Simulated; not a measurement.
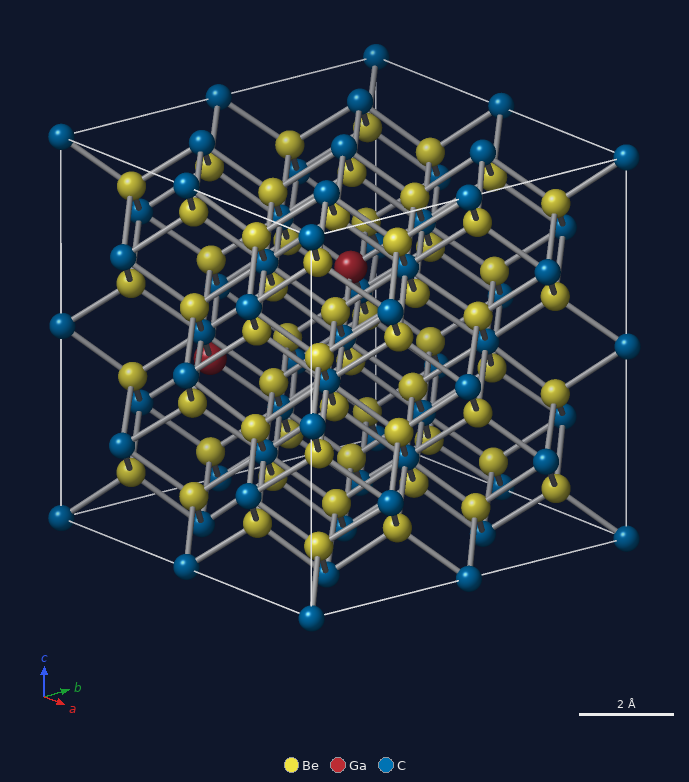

Figure 1. The structure as given in the input (ball-and-stick view of the cell of the calculation, seen at an oblique angle).

Geometry relaxation of Be62Ga2C32 (part 1 of 3)

- system: Be62Ga2C32 (defect cell, 96 atoms in the cell)
- method: DFT, PBEsol, PAW, plane waves

### Input file
```yaml
crystal:
  lattice:
    - [8.621276, 0.000000, 0.000000]
    - [0.000000, 8.621276, 0.000000]
    - [0.000000, 0.000000, 8.621276]
  atoms:
    - { symbol: Be, position: [0.374109, 0.124751, 0.128019] }
    - { symbol: Be, position: [0.376134, 0.124968, 0.623535] }
    - { symbol: Be, position: [0.376243, 0.623777, 0.124513] }
    - { symbol: Be, position: [0.871580, 0.125846, 0.128096] }
    - { symbol: Be, position: [0.875522, 0.124943, 0.624653] }
    - { symbol: Be, position: [0.871767, 0.624587, 0.125149] }
    - { symbol: Be, position: [0.875924, 0.628811, 0.627511] }
    - { symbol: Be, position: [0.122096, 0.378251, 0.125731] }
    - { symbol: Be, position: [0.127563, 0.375809, 0.630890] }
    - { symbol: Be, position: [0.123529, 0.874807, 0.127449] }
    - { symbol: Be, position: [0.119455, 0.874427, 0.623307] }
    - { symbol: Be, position: [0.628828, 0.375130, 0.124560] }
    - { symbol: Be, position: [0.622119, 0.377732, 0.625119] }
    - { symbol: Be, position: [0.623374, 0.877859, 0.126311] }
    - { symbol: Be, position: [0.625072, 0.880056, 0.626842] }
    - { symbol: Be, position: [0.125978, 0.127624, 0.376903] }
    - { symbol: Be, position: [0.124797, 0.124925, 0.876495] }
    - { symbol: Be, position: [0.122938, 0.622110, 0.374580] }
    - { symbol: Be, position: [0.124034, 0.628274, 0.878894] }
    - { symbol: Be, position: [0.623131, 0.122528, 0.372409] }
    - { symbol: Be, position: [0.627313, 0.122770, 0.876394] }
    - { symbol: Be, position: [0.624650, 0.621317, 0.376523] }
    - { symbol: Be, position: [0.625977, 0.626084, 0.874581] }
    - { symbol: Be, position: [0.126138, 0.122442, 0.126097] }
    - { symbol: Be, position: [0.125983, 0.122438, 0.621810] }
    - { symbol: Be, position: [0.123190, 0.626504, 0.120582] }
    - { symbol: Be, position: [0.122285, 0.623440, 0.628204] }
    - { symbol: Be, position: [0.626520, 0.126437, 0.123720] }
    - { symbol: Be, position: [0.622213, 0.127365, 0.626510] }
    - { symbol: Be, position: [0.627026, 0.622986, 0.125192] }
    - { symbol: Be, position: [0.629139, 0.625390, 0.622780] }
    - { symbol: Be, position: [0.374117, 0.378272, 0.373504] }
    - { symbol: Be, position: [0.373458, 0.376066, 0.872949] }
    - { symbol: Be, position: [0.377098, 0.873972, 0.378483] }
    - { symbol: Be, position: [0.376907, 0.873528, 0.874891] }
    - { symbol: Be, position: [0.877662, 0.375822, 0.376178] }
    - { symbol: Be, position: [0.872824, 0.374826, 0.874015] }
    - { symbol: Be, position: [0.876247, 0.873435, 0.372862] }
    - { symbol: Be, position: [0.877167, 0.874281, 0.872061] }
    - { symbol: Be, position: [0.372394, 0.377406, 0.126817] }
    - { symbol: Be, position: [0.372540, 0.378662, 0.623873] }
    - { symbol: Be, position: [0.374407, 0.871716, 0.119022] }
    - { symbol: Be, position: [0.374839, 0.875981, 0.624521] }
    - { symbol: Be, position: [0.872349, 0.374990, 0.124670] }
    - { symbol: Be, position: [0.874267, 0.377962, 0.624928] }
    - { symbol: Be, position: [0.874711, 0.877091, 0.123141] }
    - { symbol: Be, position: [0.871871, 0.876744, 0.626398] }
    - { symbol: Be, position: [0.373732, 0.120777, 0.373423] }
    - { symbol: Be, position: [0.374280, 0.124057, 0.874114] }
    - { symbol: Be, position: [0.373857, 0.623374, 0.379428] }
    - { symbol: Be, position: [0.375889, 0.625654, 0.873190] }
    - { symbol: Be, position: [0.873638, 0.126122, 0.371162] }
    - { symbol: Be, position: [0.872444, 0.122409, 0.873468] }
    - { symbol: Be, position: [0.879882, 0.624678, 0.375361] }
    - { symbol: Be, position: [0.877339, 0.625382, 0.874576] }
    - { symbol: Be, position: [0.123705, 0.373678, 0.874722] }
    - { symbol: Be, position: [0.123852, 0.872812, 0.379761] }
    - { symbol: Be, position: [0.124598, 0.874843, 0.872655] }
    - { symbol: Be, position: [0.623473, 0.372626, 0.377136] }
    - { symbol: Be, position: [0.626062, 0.374627, 0.875927] }
    - { symbol: Be, position: [0.623450, 0.873583, 0.373922] }
    - { symbol: Be, position: [0.625651, 0.873623, 0.874968] }
    - { symbol: Ga, position: [0.374066, 0.623121, 0.624880] }
    - { symbol: Ga, position: [0.126129, 0.373809, 0.372772] }
    - { symbol: C, position: [0.999873, 0.001423, 0.998593] }
    - { symbol: C, position: [0.004195, 0.001433, 0.503640] }
    - { symbol: C, position: [0.000849, 0.500281, 0.998363] }
    - { symbol: C, position: [0.999210, 0.498783, 0.501177] }
    - { symbol: C, position: [0.500479, 0.000755, 0.002458] }
    - { symbol: C, position: [0.498784, 0.000381, 0.503615] }
    - { symbol: C, position: [0.501752, 0.500220, 0.998945] }
    - { symbol: C, position: [0.498529, 0.499191, 0.498683] }
    - { symbol: C, position: [0.248408, 0.250114, 0.995882] }
    - { symbol: C, position: [0.249271, 0.250914, 0.499595] }
    - { symbol: C, position: [0.250938, 0.750360, 0.000237] }
    - { symbol: C, position: [0.249797, 0.748726, 0.504350] }
    - { symbol: C, position: [0.748999, 0.248582, 0.996052] }
    - { symbol: C, position: [0.751963, 0.247968, 0.504419] }
    - { symbol: C, position: [0.747993, 0.745325, 0.998521] }
    - { symbol: C, position: [0.748247, 0.755839, 0.500902] }
    - { symbol: C, position: [0.246202, 0.998540, 0.253739] }
    - { symbol: C, position: [0.252471, 0.996824, 0.750071] }
    - { symbol: C, position: [0.248016, 0.499398, 0.249830] }
    - { symbol: C, position: [0.249799, 0.498706, 0.748496] }
    - { symbol: C, position: [0.744851, 0.003867, 0.251689] }
    - { symbol: C, position: [0.750959, 0.999847, 0.750183] }
    - { symbol: C, position: [0.750647, 0.499590, 0.250710] }
    - { symbol: C, position: [0.748968, 0.500381, 0.750294] }
    - { symbol: C, position: [0.999798, 0.252660, 0.248650] }
    - { symbol: C, position: [0.001813, 0.250032, 0.750661] }
    - { symbol: C, position: [0.999027, 0.746278, 0.253485] }
    - { symbol: C, position: [0.998983, 0.751684, 0.749551] }
    - { symbol: C, position: [0.499427, 0.248913, 0.251245] }
    - { symbol: C, position: [0.498037, 0.252887, 0.748793] }
    - { symbol: C, position: [0.502025, 0.750117, 0.249630] }
    - { symbol: C, position: [0.500020, 0.751563, 0.749122] }
  symmetry: { detect: false }
kpoints:
  mp_grid: { grid: [1, 1, 1], shift: [0.25, 0.25, 0.25] }
hamiltonian:
  xc: pbesol
scf:
  occupations: { method: fermi_dirac, width: 0.01 }
relax:
  f_tol: 0.03
  max_steps: 80
  escape_saddle: false
  adjacent_minimum: "off"
output:
  forces: true
  eigenvalues: true
  populations: true
  write_density: true
  write_potential: true
  elf: true
  volumetric_format: npy
```

Run on 8 threads of Arm Neoverse-V2, 14 GiB of memory available, shared host.

Run as:
```bash
dft run in.yaml --threads 8 --pin off --max-ram 13300MiB --runs-dir r --events-out ev --progress --plain
```

### Output
```
Pseudopotentials: kind: paw
Functional definition: PBEsol
  exchange = pbesol_x
  correlation = pbesol_c
Crystal: 96 atoms, lattice volume = 640.788 Å³
Basis set: ecut = 420 eV, 12533 PW (Γ), exchange–correlation on 120×120×120 points (8 copies of the dense FFT grid, shifted against one another)
Bands: 235, of which v1, the nominal top of the filled ones, is band 139 counted from 1 (138 counted from 0)
Symmetry: 1 space group operations
k-points: 1
Non-local potential: Be, projectors of the file, l = 0: 2, l = 1: 2, l = 2: 1
Non-local potential: Ga, projectors of the file, l = 0: 2, l = 1: 2, l = 2: 3, l = 3: 1
Non-local potential: C, projectors of the file, l = 0: 2, l = 1: 2, l = 2: 1
PAW form: soft (Blöchl's): semilocal exchange-correlation on the pseudo side does not see the compensation charge
PAW frozen core: Be, regenerated for the run's functional, and the local potential with it (the file was generated under x = pbe(κ = 0.804, μ = 0.2195149727645171), c = pbe(β = 0.06672455060314922))
PAW frozen core: Ga, regenerated for the run's functional, and the local potential with it (the file was generated under x = pbe(κ = 0.804, μ = 0.2195149727645171), c = pbe(β = 0.06672455060314922))
PAW frozen core: C, regenerated for the run's functional, and the local potential with it (the file was generated under x = pbe(κ = 0.804, μ = 0.2195149727645171), c = pbe(β = 0.06672455060314922))
PAW one-centre angular grid: Be, 110 points (default); XC on 64 Gauss nodes
PAW one-centre angular grid: Ga, 590 points (default); XC on 64 Gauss nodes
PAW one-centre angular grid: C, 110 points (default); XC on 64 Gauss nodes
Initial density: superposition of atomic densities (neutral atoms: chi_scale 0, normalization atom), corrected by the library's trained network
Initial wavefunctions: pseudopotential atomic-orbital guess
Functional: x = pbesol(κ = 0.804, μ = 0.12345679012345678), c = pbesol(β = 0.046)
SCF iter   1: F=—  HF=-20994.821855 eV  |F-HF|=—  |Δ(HF+E_count)|=         —  Δρ=8.52e-3  dr2=6.57e-1  ethr=1.77e-3  ⟨swp⟩=7.0  Hψ=1365  notcnv=0  defer=57
preconditioner: auto → Resta (q_TF=auto, 2.374 Å⁻¹)  ε∞=4.2  [insulator: Δε(μ)=0.038 eV  Ē_g=13.595 eV  σ=0.010 eV  W_gap=0.74  n_scr=146 (ndim 8)  ℏωp=24.5 eV  f_vac=0.000  D(μ)=45.76/eV (n_scr^D=484)  ε∞_Penn≈4.2]
SCF iter   2: F=—  HF=-20994.643112 eV  |F-HF|=—  |Δ(HF+E_count)|=   1.79e-1  Δρ=2.97e-3  dr2=7.62e-2  ethr=2.36e-4  ⟨swp⟩=3.0  Hψ=417  notcnv=0  defer=87
preconditioner: auto → Kerker (q_TF=auto, 2.374 Å⁻¹)  [metal: Δε(μ)=0.016 eV  Ē_g=13.629 eV  σ=0.010 eV  W_gap=0.38  n_scr=146 (ndim 8)  ℏωp=24.5 eV  f_vac=0.000  D(μ)=88.15/eV (n_scr^D=1356)]
SCF iter   3: F=—  HF=-20994.625177 eV  |F-HF|=—  |Δ(HF+E_count)|=   1.79e-2  Δρ=1.22e-3  dr2=9.93e-3  ethr=2.74e-5  ⟨swp⟩=3.0  Hψ=296  notcnv=0  defer=87
SCF iter   4: F=—  HF=-20994.623056 eV  |F-HF|=—  |Δ(HF+E_count)|=   2.12e-3  Δρ=6.47e-4  dr2=3.19e-3  ethr=3.57e-6  ⟨swp⟩=3.0  Hψ=297  notcnv=0  defer=87
SCF iter   5: F=—  HF=-20994.621829 eV  |F-HF|=—  |Δ(HF+E_count)|=   1.23e-3  Δρ=1.64e-4  dr2=2.53e-4  ethr=1.15e-6  ⟨swp⟩=2.0  Hψ=383  notcnv=0  defer=87
SCF iter   6: F=—  HF=-20994.621815 eV  |F-HF|=—  |Δ(HF+E_count)|=   1.42e-5  Δρ=6.92e-5  dr2=7.00e-5  ethr=9.09e-8  ⟨swp⟩=2.0  Hψ=287  notcnv=0  defer=87
SCF iter   7: F=-20994.621795 eV  HF=-20994.621808 eV  |F-HF|=1.27e-5  |Δ(HF+E_count)|=   7.05e-6  Δρ=2.56e-5  dr2=1.43e-5  ethr=8.09e-9  ⟨swp⟩=19.0  Hψ=2399  notcnv=0
SCF 1 converged in 7 iterations: F = -20994.621795 eV  dr2 = 1.43e-5
  greatest PAW one-centre occupation: 0.995 electrons in one spin orbital (limit 2), on the Ga atom at site 62 (counted from 0), in its partial waves of l = 2
relax step   1: F+E_penalty+E_count = -20994.62179518 eV  Δ(F+E_penalty+E_count) = +0.000e0 eV  max|allowed force component| = 2.213e0 eV/Å  Δτ_max = 0.0000 Å  (7 SCF iters, dr2 threshold 2.25e-5 eV, accepted)
Initial density: handed on by an earlier stage of this run
Initial wavefunctions: those handed on with the density
iter 1 solved again at ethr=1.98e-4 eV; its pass at ethr=3.10e-3 eV (dr2=5.52e-1 eV) is discarded
SCF iter   1: F=—  HF=-20996.722382 eV  |F-HF|=—  |Δ(HF+E_count)|=         —  Δρ=6.77e-3  dr2=5.50e-1  ethr=1.98e-4  ⟨swp⟩=2.0  Hψ=730  notcnv=0  defer=87
preconditioner: auto → Resta (q_TF=auto, 2.374 Å⁻¹)  ε∞=4.2  [insulator: Δε(μ)=0.033 eV  Ē_g=13.627 eV  σ=0.010 eV  W_gap=0.68  n_scr=146 (ndim 8)  ℏωp=24.5 eV  f_vac=0.000  D(μ)=54.60/eV (n_scr^D=690)  ε∞_Penn≈4.2]
SCF iter   2: F=—  HF=-20996.593140 eV  |F-HF|=—  |Δ(HF+E_count)|=   1.29e-1  Δρ=2.78e-3  dr2=5.86e-2  ethr=1.98e-4  ⟨swp⟩=4.0  Hψ=222  notcnv=0  defer=87
SCF iter   3: F=—  HF=-20996.575393 eV  |F-HF|=—  |Δ(HF+E_count)|=   1.77e-2  Δρ=1.03e-3  dr2=9.11e-3  ethr=2.11e-5  ⟨swp⟩=2.0  Hψ=383  notcnv=0  defer=87
SCF iter   4: F=—  HF=-20996.574238 eV  |F-HF|=—  |Δ(HF+E_count)|=   1.16e-3  Δρ=5.60e-4  dr2=3.12e-3  ethr=3.28e-6  ⟨swp⟩=3.0  Hψ=297  notcnv=0  defer=87
SCF iter   5: F=—  HF=-20996.573880 eV  |F-HF|=—  |Δ(HF+E_count)|=   3.58e-4  Δρ=1.57e-4  dr2=1.36e-4  ethr=1.12e-6  ⟨swp⟩=1.0  Hψ=148  notcnv=0  defer=87
SCF iter   6: F=-20996.573842 eV  HF=-20996.573865 eV  |F-HF|=2.23e-5  |Δ(HF+E_count)|=   1.54e-5  Δρ=6.71e-5  dr2=2.08e-5  ethr=3.60e-8  ⟨swp⟩=16.0  Hψ=2019  notcnv=0
SCF 2 converged in 6 iterations: F = -20996.573842 eV  dr2 = 2.08e-5
relax step   2: F+E_penalty+E_count = -20996.57384236 eV  Δ(F+E_penalty+E_count) = -1.952e0 eV  max|allowed force component| = 1.255e0 eV/Å  Δτ_max = 0.0572 Å  (6 SCF iters, dr2 threshold 1.00e-4 eV, accepted)
iter 1 solved again at ethr=1.70e-3 eV; its pass at ethr=3.10e-3 eV (dr2=4.72e0 eV) is discarded
SCF iter   1: F=—  HF=-20993.738973 eV  |F-HF|=—  |Δ(HF+E_count)|=         —  Δρ=2.04e-2  dr2=4.72e0  ethr=1.70e-3  ⟨swp⟩=1.0  Hψ=1079  notcnv=0  defer=49
preconditioner: auto → Resta (q_TF=auto, 2.374 Å⁻¹)  ε∞=4.3  [insulator: Δε(μ)=1.041 eV  Ē_g=13.516 eV  σ=0.010 eV  W_gap=1.00  n_scr=146 (ndim 8)  ℏωp=24.5 eV  f_vac=0.000  D(μ)=0.00/eV (n_scr^D=0)  ε∞_Penn≈4.3]
relax step   3: F+E_penalty+E_count = -20992.34761979 eV  Δ(F+E_penalty+E_count) = +4.226e0 eV  max|allowed force component| = 3.175e0 eV/Å  Δτ_max = 0.2000 Å  (7 SCF iters, dr2 threshold 9.84e-5 eV, rejected (line search))
preconditioner: auto → Resta (q_TF=auto, 2.374 Å⁻¹)  ε∞=4.2  [insulator: Δε(μ)=0.038 eV  Ē_g=13.594 eV  σ=0.010 eV  W_gap=0.74  n_scr=146 (ndim 8)  ℏωp=24.5 eV  f_vac=0.000  D(μ)=47.33/eV (n_scr^D=514)  ε∞_Penn≈4.2]
relax step   4: F+E_penalty+E_count = -20997.44645873 eV  Δ(F+E_penalty+E_count) = -8.726e-1 eV  max|allowed force component| = 2.006e-1 eV/Å  Δτ_max = 0.0784 Å  (9 SCF iters, accepted)
preconditioner: auto → Resta (q_TF=auto, 2.374 Å⁻¹)  ε∞=4.2  [insulator: Δε(μ)=0.131 eV  Ē_g=13.579 eV  σ=0.010 eV  W_gap=1.00  n_scr=146 (ndim 8)  ℏωp=24.5 eV  f_vac=0.000  D(μ)=0.57/eV (n_scr^D=0)  ε∞_Penn≈4.2]
relax step   5: F+E_penalty+E_count = -20997.47532137 eV  Δ(F+E_penalty+E_count) = -2.886e-2 eV  max|allowed force component| = 1.027e-1 eV/Å  Δτ_max = 0.0115 Å  (6 SCF iters, dr2 threshold 2.52e-6 eV, accepted)
preconditioner: auto → Resta (q_TF=auto, 2.374 Å⁻¹)  ε∞=4.2  [insulator: Δε(μ)=0.204 eV  Ē_g=13.584 eV  σ=0.010 eV  W_gap=1.00  n_scr=146 (ndim 8)  ℏωp=24.5 eV  f_vac=0.000  D(μ)=0.01/eV (n_scr^D=0)  ε∞_Penn≈4.2]
```

Run time: the PBEsol relaxation behind this (96 atoms in its input) needed 59 s of wall time on 8 threads of Arm Neoverse V2. The machine was shared with other jobs. The program was a development build.
